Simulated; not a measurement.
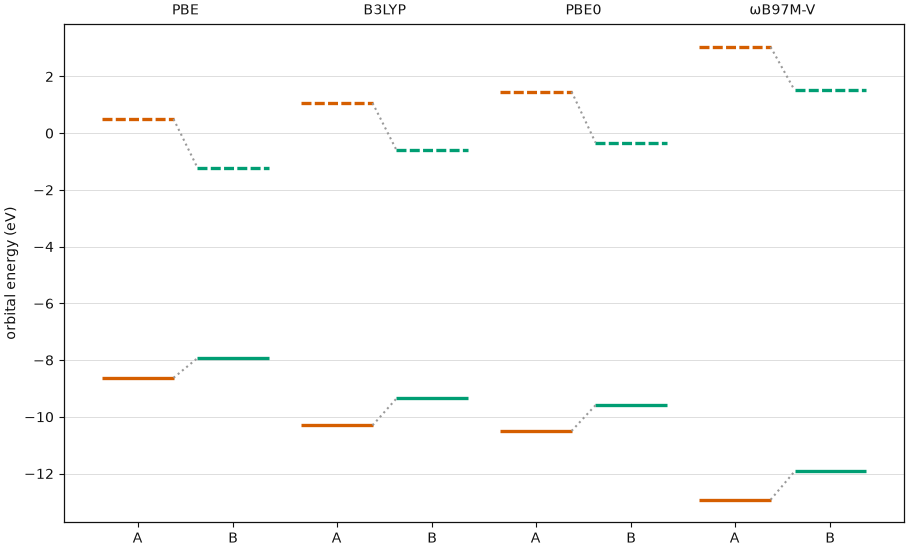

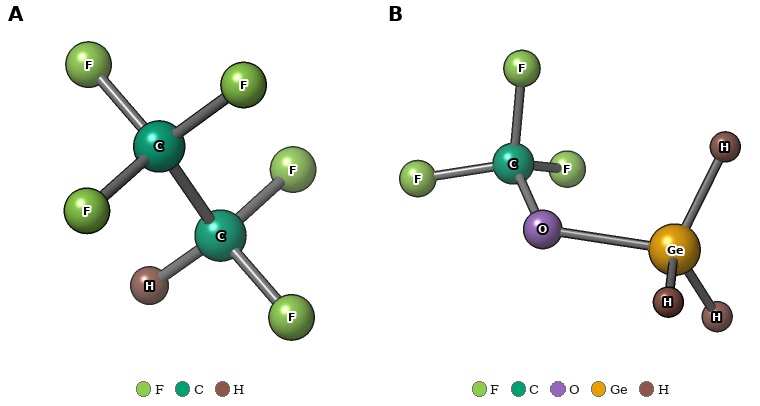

One change: A, C₂HF₅ (SMILES FC(F)C(F)(F)F), becomes B, CH₃F₃GeO (SMILES FC(F)(F)[O][GeH3]). CHF₂ (bound through C) on C is replaced by GeH₃O (bound through O). HOMO (solid) and LUMO (dashed) computed in def2-TZVPP at PBE0-D4/def2-TZVP geometries, both minima by their frequencies, gas phase. Empty levels above zero depend strongly on the basis.

Q: What does the change do to HOMO and LUMO?

A: PBE: the HOMO rises by 0.69 eV, the LUMO falls by 1.71 eV, and the separation goes from 9.13 to 6.72 eV. B3LYP: the HOMO rises by 0.95 eV, the LUMO falls by 1.66 eV, and the separation goes from 11.37 to 8.76 eV. PBE0: the HOMO rises by 0.91 eV, the LUMO falls by 1.80 eV, and the separation goes from 11.96 to 9.26 eV. ωB97M-V: the HOMO rises by 0.99 eV, the LUMO falls by 1.52 eV, and the separation goes from 15.96 to 13.45 eV.

Q: Do the functionals agree on the effect?

A: They agree on the direction for both levels; the HOMO shift lies between 0.69 and 0.99 eV and the LUMO shift between −1.80 and −1.52 eV, while the separations themselves differ by up to 6.8 eV between functionals.
